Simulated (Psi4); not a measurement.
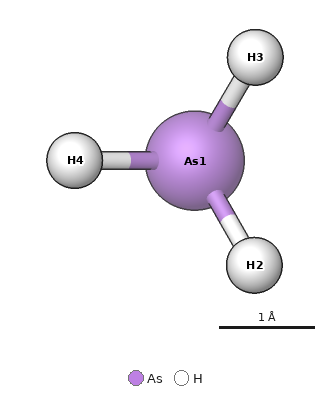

Figure 1. The structure (ball-and-stick view, seen on its broad side; atoms are numbered from 1 in the order of the input). Bond lengths as drawn: As–H 1.52 Å.

# AsH3 (charge +1): energy and gradient calculation

- system: AsH3, charge +1, multiplicity 2
- method: B3LYP/cc-pVTZ, UKS (Psi4 1.11)

The geometry is that of the parent species in another charge or spin state. The geometry comes from this level: PBE0-D4/def2-TZVP.

**The input (calc.py)**
```python
import psi4

psi4.set_memory(1600000000)
psi4.set_num_threads(1)
psi4.core.set_output_file('psi4.out', False)

geom = psi4.geometry("""
1 2
As
H 1 1.521686
H 1 1.521665 2 91.98507
H 1 1.52171 3 91.98753 2 92.058
symmetry c1
""")

psi4.set_options({
    'basis': 'cc-pVTZ',
    'reference': 'uks',
    'puream': True,
    'e_convergence': 1e-09,
    'd_convergence': 1e-08,
    'scf_type': 'pk',
    'dft_radial_points': 99,
    'dft_spherical_points': 590,
    'maxiter': 100,
})

result, w = psi4.gradient("b3lyp", molecule=geom, return_wfn=True)
psi4.oeprop(w, "MULLIKEN_CHARGES", "LOWDIN_CHARGES", "WIBERG_LOWDIN_INDICES")
print('gradient / Eh bohr^-1')
print(result.np.round(6))
print(f'energy = {w.energy():.10f} Eh')
```

Run on 1 thread of Intel Xeon @ 2.50GHz (Skylake/Cascade Lake), 32 GiB of memory available, shared host.

Launched with:
```bash
python calc.py
```

**Output**
```
gradient() will perform analytic gradient computation.

   => Loading Basis Set <=

    Name: CC-PVTZ
    Role: ORBITAL
    Keyword: BASIS

         ---------------------------------------------------------
                                   SCF
                              UKS Reference
                        1 Threads,   1525 MiB Core
         ---------------------------------------------------------

  ==> Geometry <==

    Molecular point group: c1
    Full point group: C1

    Geometry (in Angstrom), charge = 1, multiplicity = 2:

       Center              X                  Y                   Z               Mass
    ------------   -----------------  -----------------  -----------------  -----------------
         AS           0.019651097904    -0.018956788737    -0.018311694825    74.921594570000
         H            0.019651097904    -0.018956788737     1.503374305175     1.007825032230
         H            0.019651097904     1.501795040495    -0.071020765319     1.007825032230
         H           -1.500162506816    -0.073592802691    -0.071064296523     1.007825032230

  Running in c1 symmetry.

  Rotational constants: A =      3.74442  B =      3.74426  C =      3.49086 [cm^-1]
  Rotational constants: A = 112254.74033  B = 112250.18568  C = 104653.23588 [MHz]
  Nuclear repulsion =   35.153178369028240

  Charge       = 1
  Multiplicity = 2
  Electrons    = 35
  Nalpha       = 18
  Nbeta        = 17

  ==> Algorithm <==

  SCF Algorithm Type is PK.
  DIIS enabled.
  MOM disabled.
  Fractional occupation disabled.
  Guess Type is SAD.
  Energy threshold   = 1.00e-09
  Density threshold  = 1.00e-08
  Integral threshold = 1.00e-12

  ==> Primary Basis <==

  Basis Set: CC-PVTZ
    Blend: CC-PVTZ
    Number of shells: 33
    Number of basis functions: 85
    Number of Cartesian functions: 94
    Spherical Harmonics?: true
    Max angular momentum: 3

  ==> DFT Potential <==

   => LibXC <=

    Version 7.1.2

   => Composite Functional: B3LYP <=

    B3LYP Hyb-GGA Exchange-Correlation Functional

    Deriv               =              1
    GGA                 =           TRUE
    Meta                =          FALSE

    Exchange Hybrid     =           TRUE
    MP2 Hybrid          =          FALSE

   => Exchange Functionals <=

    0.0800   Slater exchange
    0.7200         Becke 88

   => Exact (HF) Exchange <=

    0.2000               HF

   => Correlation Functionals <=

    0.1900   Vosko, Wilk & Nusair (VWN5_RPA)
    0.8100   Lee, Yang & Parr

   => LibXC Density Thresholds  <==

    XC_HYB_GGA_XC_B3LYP:  1.00E-15

   => Molecular Quadrature <=

    Radial Scheme          =       TREUTLER
    Pruning Scheme         =           NONE
    Nuclear Scheme         =       TREUTLER

    Blocking Scheme        =         OCTREE
    BS radius alpha        =              1
    Pruning alpha          =              1
    Radial Points          =             99
    Spherical Points       =            590
    Total Points           =         223852
    Total Blocks           =           1670
    Max Points             =            256
    Max Functions          =             85
    Weights Tolerance      =       1.00E-15

  ==> Integral Setup <==

  Using in-core PK algorithm.
   Calculation information:
      Number of atoms:                   4
      Number of AO shells:              33
      Number of primitives:            143
      Number of atomic orbitals:        94
      Number of basis functions:        85

      Integral cutoff                 1.00e-12
      Number of threads:                 1

  Performing in-core PK
  Using 13362680 doubles for integral storage.
  We computed 157641 shell quartets total.
  Whereas there are 157641 unique shell quartets.

  ==> DiskJK: Disk-Based J/K Matrices <==

    J tasked:                  Yes
    K tasked:                  Yes
    wK tasked:                  No
    Memory [MiB]:              603
    Schwarz Cutoff:          1E-12

  Cached 100.0% of DFT collocation blocks in 0.528 [GiB].

  Minimum eigenvalue in the overlap matrix is 2.5227921998E-03.
  Reciprocal condition number of the overlap matrix is 4.9999616573E-04.
    Using symmetric orthogonalization.

  ==> Pre-Iterations <==

  SCF Guess: Superposition of Atomic Densities via on-the-fly atomic UHF (no occupation information).

   -------------------------
    Irrep   Nso     Nmo
   -------------------------
     A         85      85
   -------------------------
    Total      85      85
   -------------------------

  ==> Iterations <==

                        Total Energy        Delta E     RMS |[F,P]|

   @UKS iter SAD: -2234.63799450485703   -2.23464e+03   0.00000e+00
   @UKS iter   1: -2236.54994648745105   -1.91195e+00   2.28379e-02 DIIS/ADIIS
   @UKS iter   2: -2236.41207187748523    1.37875e-01   2.76756e-02 DIIS/ADIIS
   @UKS iter   3: -2237.36503277155407   -9.52961e-01   5.33643e-04 DIIS/ADIIS
   @UKS iter   4: -2237.36547978959607   -4.47018e-04   2.85279e-04 DIIS/ADIIS
   @UKS iter   5: -2237.36591277148182   -4.32982e-04   3.54580e-05 DIIS
   @UKS iter   6: -2237.36591896354730   -6.19207e-06   7.47923e-06 DIIS
   @UKS iter   7: -2237.36591949956346   -5.36016e-07   1.91651e-06 DIIS
   @UKS iter   8: -2237.36591957478413   -7.52207e-08   2.71108e-07 DIIS
   @UKS iter   9: -2237.36591957620249   -1.41836e-09   2.12439e-08 DIIS
   @UKS iter  10: -2237.36591957620658   -4.09273e-12   1.63914e-09 DIIS
  Energy and wave function converged.

  ==> Post-Iterations <==

   Electrons on quadrature grid:
      Nalpha   =   18.0000000785 ; deviation = 7.855e-08
      Nbeta    =   17.0000000521 ; deviation = 5.208e-08
      Ntotal   =   35.0000001306 ; deviation = 1.306e-07

   @Spin Contamination Metric:   1.604682884E-03
   @S^2 Expected:                7.500000000E-01
   @S^2 Observed:                7.516046829E-01
   @S   Expected:                5.000000000E-01
   @S   Observed:                5.000000000E-01

    Orbital Energies [Eh]
    ---------------------

    Alpha Occupied:

       1A   -426.198383     2A    -54.179756     3A    -48.468810
       4A    -48.466194     5A    -48.466194     6A     -7.329354
       7A     -5.389904     8A     -5.382975     9A     -5.382975
      10A     -1.977205    11A     -1.976743    12A     -1.976743
      13A     -1.970844    14A     -1.970843    15A     -0.950210
      16A     -0.655975    17A     -0.655971    18A     -0.612328

    Alpha Virtual:

      19A     -0.256316    20A     -0.256312    21A     -0.201947
      22A     -0.049109    23A     -0.042998    24A     -0.042997
      25A     -0.028413    26A     -0.028412    27A     -0.026472
      28A      0.090797    29A      0.099882    30A      0.099883
      31A      0.181280    32A      0.255067    33A      0.255071
      34A      0.436849    35A      0.469942    36A      0.469955
      37A      0.620620    38A      0.620630    39A      0.701486
      40A      0.821703    41A      0.821709    42A      0.835956
      43A      0.955518    44A      0.987725    45A      0.987726
      46A      1.011659    47A      1.074230    48A      1.101972
      49A      1.101976    50A      1.174359    51A      1.187792
      52A      1.187796    53A      1.218419    54A      1.218427
      55A      1.244049    56A      1.625822    57A      1.625847
      58A      2.083529    59A      2.332456    60A      2.332465
      61A      2.876946    62A      2.891783    63A      2.891786
      64A      2.937228    65A      2.937232    66A      3.071435
      67A      3.108433    68A      3.159293    69A      3.159316
      70A      3.202611    71A      3.329972    72A      3.350668
      73A      3.350682    74A      3.558700    75A      3.581402
      76A      3.597774    77A      3.597790    78A      3.780243
      79A      3.780274    80A      3.872005    81A      3.872027
      82A      3.887721    83A      4.426677    84A      4.426710
      85A      4.795268

    Beta Occupied:

       1A   -426.196518     2A    -54.178673     3A    -48.465565
       4A    -48.465480     5A    -48.465479     6A     -7.326104
       7A     -5.383017     8A     -5.381499     9A     -5.381498
      10A     -1.972306    11A     -1.972306    12A     -1.971549
      13A     -1.969462    14A     -1.969462    15A     -0.922277
      16A     -0.641866    17A     -0.641863

    Beta Virtual:

      18A     -0.493259    19A     -0.235059    20A     -0.235055
      21A     -0.194050    22A     -0.040559    23A     -0.040558
      24A     -0.021855    25A     -0.017087    26A     -0.017085
      27A     -0.005341    28A      0.107789    29A      0.108135
      30A      0.108136    31A      0.185781    32A      0.271423
      33A      0.271428    34A      0.442247    35A      0.486429
      36A      0.486442    37A      0.631124    38A      0.631134
      39A      0.715570    40A      0.832086    41A      0.832093
      42A      0.862328    43A      0.971264    44A      0.998291
      45A      0.998293    46A      1.036926    47A      1.081990
      48A      1.133600    49A      1.133603    50A      1.202426
      51A      1.208182    52A      1.208186    53A      1.231799
      54A      1.231811    55A      1.261428    56A      1.641158
      57A      1.641182    58A      2.098474    59A      2.347216
      60A      2.347224    61A      2.891445    62A      2.903438
      63A      2.903441    64A      2.949792    65A      2.949796
      66A      3.081172    67A      3.121237    68A      3.169765
      69A      3.169787    70A      3.212070    71A      3.346896
      72A      3.366613    73A      3.366626    74A      3.572312
      75A      3.595497    76A      3.612690    77A      3.612706
      78A      3.795131    79A      3.795160    80A      3.883631
      81A      3.883652    82A      3.900959    83A      4.437978
      84A      4.438010    85A      4.810161

    Final Occupation by Irrep:
              A
    DOCC [    17 ]
    SOCC [     1 ]
    NA   [    18 ]
    NB   [    17 ]

  @UKS Final Energy: -2237.36591957620658

   => Energetics <=

    Nuclear Repulsion Energy =             35.1531783690282396
    One-Electron Energy =               -3174.3403982706113311
    Two-Electron Energy =                 969.2913078512056018
    DFT Exchange-Correlation Energy =     -67.4700075258298853
    Empirical Dispersion Energy =           0.0000000000000000
    VV10 Nonlocal Energy =                  0.0000000000000000
    Total Energy =                      -2237.3659195762070340

  UHF NO Occupations:
  HONO-2 :   16  A 1.9998523
  HONO-1 :   17  A 1.9995195
  HONO-0 :   18  A 1.0000000
  LUNO+0 :   19  A 0.0004805
  LUNO+1 :   20  A 0.0001477
  LUNO+2 :   21  A 0.0001477
  LUNO+3 :   22  A 0.0000104

Computation Completed

Properties will be evaluated at   0.000000,   0.000000,   0.000000 [a0]

Properties computed using the SCF density matrix

 Multipole Moments:

 ------------------------------------------------------------------------------------
     Multipole            Electronic (a.u.)      Nuclear  (a.u.)        Total (a.u.)
 ------------------------------------------------------------------------------------

 L = 1.  Multiply by 2.5417464519 to convert [e a0] to [Debye]
 Dipole X            :          1.3908078           -1.5351645           -0.1443568
 Dipole Y            :         -1.3416772            1.4809244            0.1392471
 Dipole Z            :         -1.2960224            1.4305289            0.1345065
 Magnitude           :                                                    0.2414967

 ------------------------------------------------------------------------------------

	total time  =         29 seconds =       0.48 minutes

         ------------------------------------------------------------
                                   SCF GRAD
         ------------------------------------------------------------

  ==> Geometry <==

    Molecular point group: c1
    Full point group: C1

    Geometry (in Angstrom), charge = 1, multiplicity = 2:

       Center              X                  Y                   Z               Mass
    ------------   -----------------  -----------------  -----------------  -----------------
         AS           0.019651097904    -0.018956788737    -0.018311694825    74.921594570000
         H            0.019651097904    -0.018956788737     1.503374305175     1.007825032230
         H            0.019651097904     1.501795040495    -0.071020765319     1.007825032230
         H           -1.500162506816    -0.073592802691    -0.071064296523     1.007825032230

  Nuclear repulsion =   35.153178369028240

  ==> Basis Set <==

  Basis Set: CC-PVTZ
    Blend: CC-PVTZ
    Number of shells: 33
    Number of basis functions: 85
    Number of Cartesian functions: 94
    Spherical Harmonics?: true
    Max angular momentum: 3

  ==> DirectJKGrad: Integral-Direct SCF Gradients <==

    Gradient:                    1
    J tasked:                  Yes
    K tasked:                  Yes
    wK tasked:                  No
    Integrals threads:           1
    Schwarz Cutoff:          1E-12

  ==> DFT Potential <==

   => LibXC <=

    Version 7.1.2

   => Composite Functional: B3LYP <=

    B3LYP Hyb-GGA Exchange-Correlation Functional

    Deriv               =              1
    GGA                 =           TRUE
    Meta                =          FALSE

    Exchange Hybrid     =           TRUE
    MP2 Hybrid          =          FALSE

   => Exchange Functionals <=

    0.0800   Slater exchange
    0.7200         Becke 88

   => Exact (HF) Exchange <=

    0.2000               HF

   => Correlation Functionals <=

    0.1900   Vosko, Wilk & Nusair (VWN5_RPA)
    0.8100   Lee, Yang & Parr

   => LibXC Density Thresholds  <==

    XC_HYB_GGA_XC_B3LYP:  1.00E-15

   => Molecular Quadrature <=

    Radial Scheme          =       TREUTLER
    Pruning Scheme         =           NONE
    Nuclear Scheme         =       TREUTLER

    Blocking Scheme        =         OCTREE
    BS radius alpha        =              1
    Pruning alpha          =              1
    Radial Points          =             99
    Spherical Points       =            590
    Total Points           =         223852
    Total Blocks           =           1670
    Max Points             =            256
    Max Functions          =             85
    Weights Tolerance      =       1.00E-15

  -Total Gradient:
     Atom            X                  Y                   Z
    ------   -----------------  -----------------  -----------------
       1        0.034961040810    -0.033712098053    -0.032572100324
       2       -0.016841168507     0.016247930253     0.000103208868
       3       -0.016840747001     0.000658914240     0.016235342976
       4       -0.001279061668     0.016805187394     0.016233514260

	total time  =         47 seconds =       0.78 minutes

Properties will be evaluated at   0.000000,   0.000000,   0.000000 [a0]
OEProp: No title given, name of density matrix used for the following properties is 'SCF alpha density'
  Mulliken Charges: (a.u.)
   Center  Symbol    Alpha    Beta     Spin     Total
       1    AS    16.60641 15.81534  0.79107  0.57825
       2     H     0.46453  0.39489  0.06964  0.14058
       3     H     0.46453  0.39489  0.06964  0.14058
       4     H     0.46453  0.39488  0.06965  0.14059

   Total alpha = 18.00000, Total beta = 17.00000, Total charge =  1.00000

  Lowdin Charges: (a.u.)
   Center  Symbol    Alpha    Beta     Spin     Total
       1    AS    16.41752 15.58539  0.83214  0.99709
       2     H     0.52749  0.47154  0.05595  0.00097
       3     H     0.52750  0.47155  0.05595  0.00096
       4     H     0.52749  0.47153  0.05596  0.00098

  Total alpha = 18.00000, Total beta = 17.00000, Total charge =  1.00000

  Wiberg Bond Indices using Orthogonal Lowdin Orbitals:

  Total Bond Index:
  Irrep: 1 Size: 4 x 4

                 1                   2                   3                   4

    1     0.00000000000000     1.07311882517004     1.07313011873796     1.07310570577989
    2     1.07311882517004     0.00000000000000     0.04695419555232     0.04694969910721
    3     1.07313011873796     0.04695419555232     0.00000000000000     0.04695042016291
    4     1.07310570577989     0.04694969910721     0.04695042016291     0.00000000000000

  Alpha Contribution:
  Irrep: 1 Size: 4 x 4

                 1                   2                   3                   4

    1     0.00000000000000     0.55613859841672     0.55614496319552     0.55613334246456
    2     0.55613859841672     0.00000000000000     0.02348152851173     0.02347869194329
    3     0.55614496319552     0.02348152851173     0.00000000000000     0.02347905343028
    4     0.55613334246456     0.02347869194329     0.02347905343028     0.00000000000000

  Beta Contribution:
  Irrep: 1 Size: 4 x 4

                 1                   2                   3                   4

    1     0.00000000000000     0.51698022675331     0.51698515554244     0.51697236331533
    2     0.51698022675331     0.00000000000000     0.02347266704059     0.02347100716393
    3     0.51698515554244     0.02347266704059     0.00000000000000     0.02347136673263
    4     0.51697236331533     0.02347100716393     0.02347136673263     0.00000000000000

  Atomic Valences:

 #  #
 Irrep: 1
      1:    3.219354649687886
      2:    1.167022719829570
      3:    1.167034734453192
      4:    1.167005825050010
```

**Standard output**
```
gradient / Eh bohr^-1
[[ 0.034961 -0.033712 -0.032572]
 [-0.016841  0.016248  0.000103]
 [-0.016841  0.000659  0.016235]
 [-0.001279  0.016805  0.016234]]
energy = -2237.3659195762 Eh
```

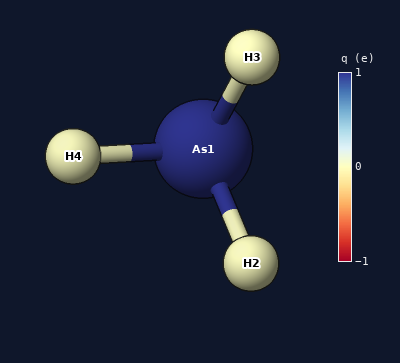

Figure 2. Löwdin charges, as the colour of each atom (ball-and-stick view, seen on its broad side; atoms are numbered from 1 in the order of the input). By element: As +1.00 and H 0.00 e.

**Summary**

- outcome: converged
- total energy: −2237.365920 hartree
- basis functions: 85
- largest force: 3.007 eV/Å
- ⟨S²⟩: 0.752
- wall time: 78 s
- peak memory: 1.7 GiB
